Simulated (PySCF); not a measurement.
## Electronic structure of H₈N₄Sn (SMILES [NH2][Sn]([NH2])([NH2])[NH2]) in real space

```xyz
13

Sn    0.0019   -0.0089    0.0002
N     0.1133    0.2462    2.0186
H     0.6442   -0.4919    2.4778
H    -0.8024    0.2810    2.4621
N     1.9601   -0.2397   -0.5116
H     2.5515    0.4857   -0.1089
H     2.1119   -0.2319   -1.5184
N    -0.8971    1.5462   -0.9595
H    -0.4896    2.4472   -0.7160
H    -1.8944    1.6014   -0.7583
N    -1.1702   -1.5821   -0.5492
H    -1.3090   -1.6253   -1.5577
H    -0.7895   -2.4800   -0.2570
```

Geometry: PBE0-D3(BJ)/def2-SVP; core potentials replace the inner electrons of Sn.

Computed with wB97X-D/def2-SVPD, SCF density, gas phase, scalar-relativistic core potentials on the heavy atoms (PySCF).

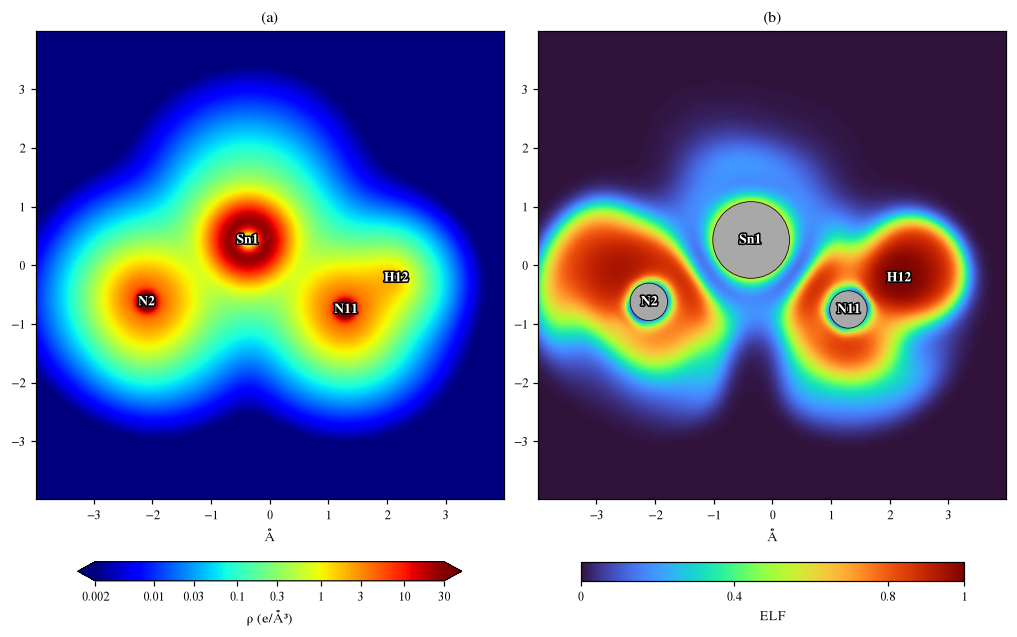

Figure 1. (a) electron density; (b) ELF on the plane of atoms N2, Sn1 and N11. Grey discs cover the atomic cores in the ELF map.

**Describe what can be read from this map.**

The section cuts through Sn, N and H sites.
Sn–N (2.04 Å): ρ at the midpoint is about 0.74 e/Å³; the ELF peaks at about 0.85 in the valence shell of N, 0.7 Å from its nucleus, and drops to about 0.15 between the two atoms.
N–H (1.02 Å): the density is about 2.7 e/Å³ at the midpoint; the ELF climbs to about 1 towards the hydrogen, as it does in any bond to H; a covalent bond by its length.
The ELF also peaks beside N2, away from the bonds: lone-pair regions.

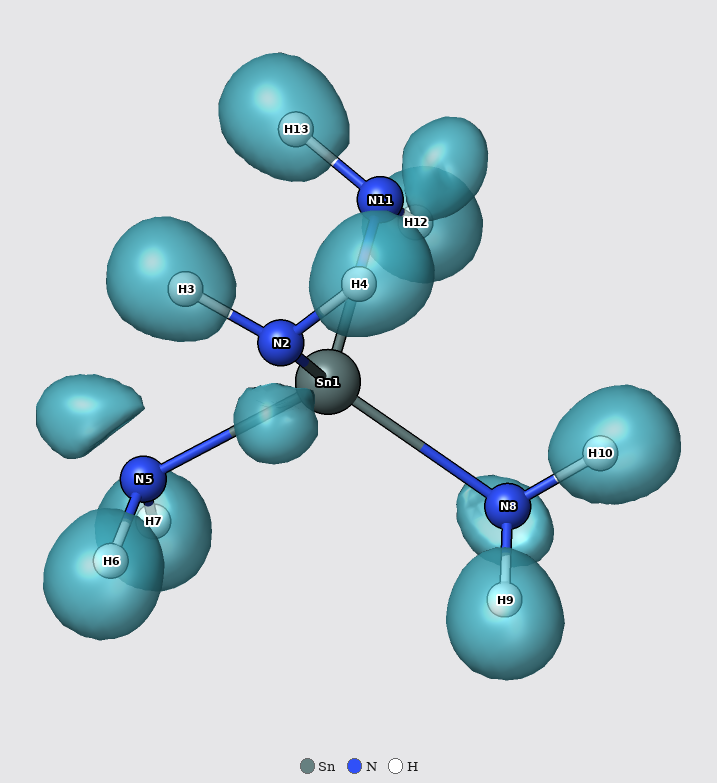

Figure 2. Isosurface of the electron localisation function at 0.9 (cyan), seen at an oblique angle. Only the valence region is drawn (cores and ρ < 0.01 e/Å³ removed).

**What do the ELF domains correspond to?**

The surface consists of eight regions around hydrogen nuclei and four lobes on N, pointing away from the bonds (lone pairs).

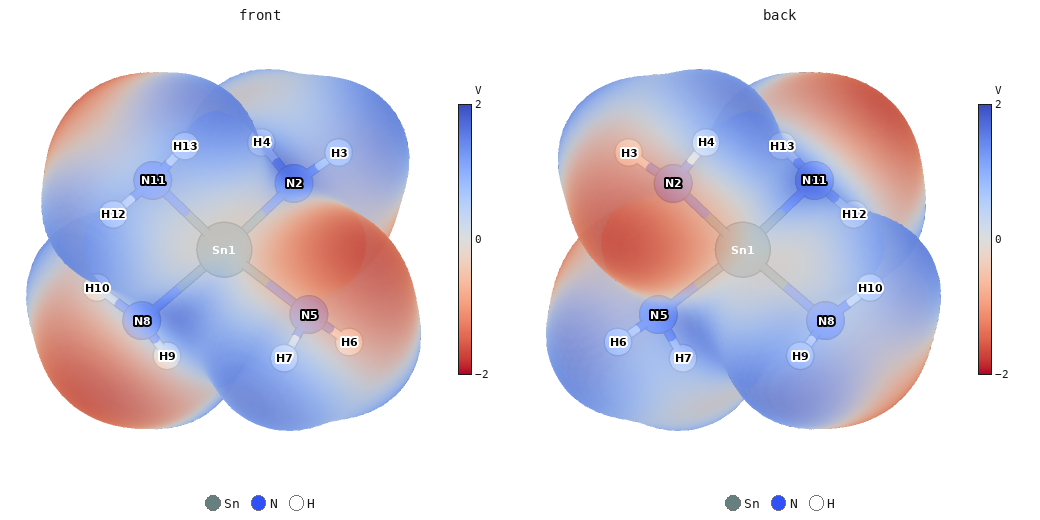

Figure 3. The molecular electrostatic potential painted on the density surface at 0.002 e/bohr³, seen from the front and from behind; the colour scale runs from red (negative) to blue (positive).

**Describe the electrostatic potential map.**

The most negative region (about −1.6 V) lies over N2, N5, N8 and N11, the most positive (about +1.4 V) over the H and Sn atoms.

**How polar is the molecule by this calculation?**

Its dipole moment is 0.06 D.

Timing: the TDDFT wB97X-D/def2-SVPD run behind this (13 atoms in its input) needed 2.4 min on one thread of Arm Neoverse V2, with a peak memory of 0.95 GiB. The host was shared, so the time is rough.
